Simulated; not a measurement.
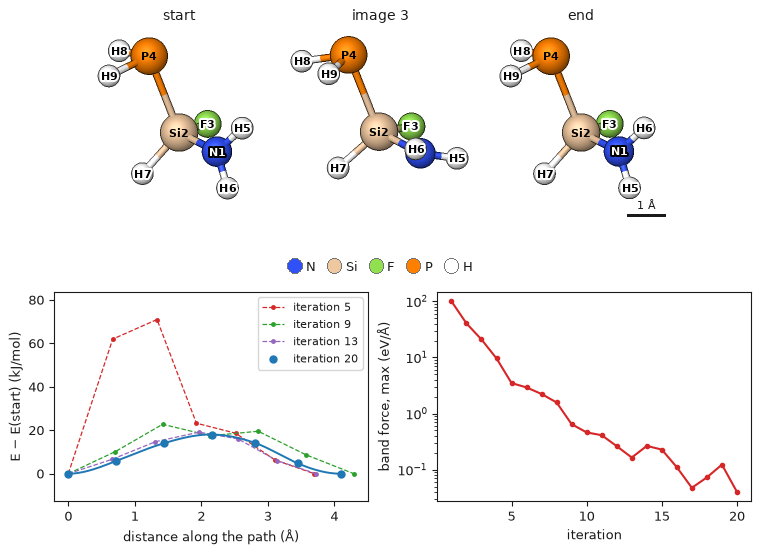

A search for the minimum-energy path of SiPNH₅F by the nudged elastic band. Images are numbered from 0 (start) to 6 (end). The plot follows the band through its iterations. A ball-and-stick model, seen from a free direction.

The calculation used RKS r2SCAN/def2-mTZVP. Run with 5 movable images; climbing image; force threshold 0.05 eV/Å; iteration limit 60; starting path through a guess of the saddle point.

Did the band converge, and can the barrier be trusted?

Answer. The result is final at these settings. The band converged in 20 iterations. The largest component of the band force went from 100 to 0.04 eV/Å. The climbing image converged on the top of the path. Its vibrational analysis gives one imaginary mode (206i cm⁻¹), as a transition state must have. The first iteration put the highest image at 1704.6 kJ/mol. The two ends have the same energy, and the highest point, image 3, lies 18.0 kJ/mol above the start.

Wall times: r2SCAN/def2-mTZVP vibrational analysis, 33 s; r2SCAN/def2-mTZVP path search (9 atoms), 1.7 min. They ran on 2 threads of AMD EPYC 9R45 (Zen 5). The times give a sense of scale, and aren't a controlled comparison. The hosts were shared, so the times are rough. The program was a development build.
